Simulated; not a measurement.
# Cl on the Co(0001) surface

Cl atoms on one face of a Co(0001) slab of four planes, one for every nine atoms of the outermost plane. The atoms were relaxed with PBE. Deeper planes are drawn paler.

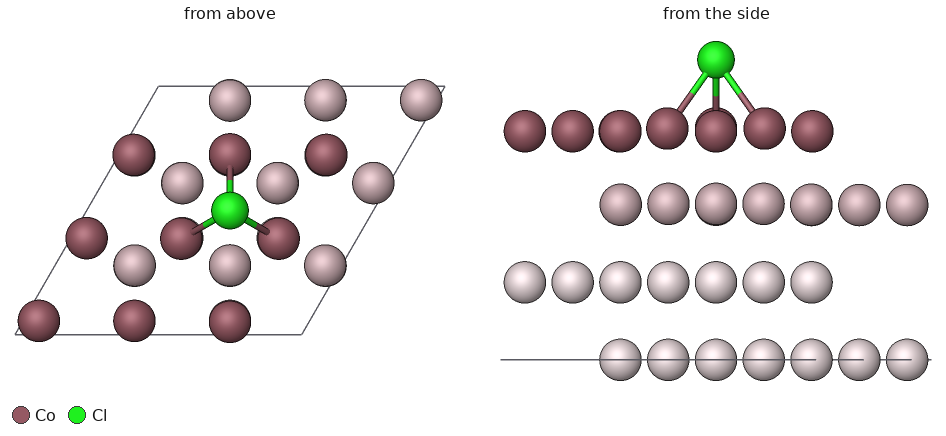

Each Cl sits in a hollow between three atoms, 1.85 Å above the outermost plane of Co, with Cl–Co distances of 2.33 Å. No atom of the second plane lies below it, which makes it the fcc hollow. Whether another site would be lower in energy isn't told by this run.

Cost of the run (relaxation of atoms, PBE, spin-polarised, Co36Cl, 37 atoms, k-mesh 4×4×1, cutoff 420 eV): 21 min of wall time on 4 threads of Arm Neoverse V1, shared host.
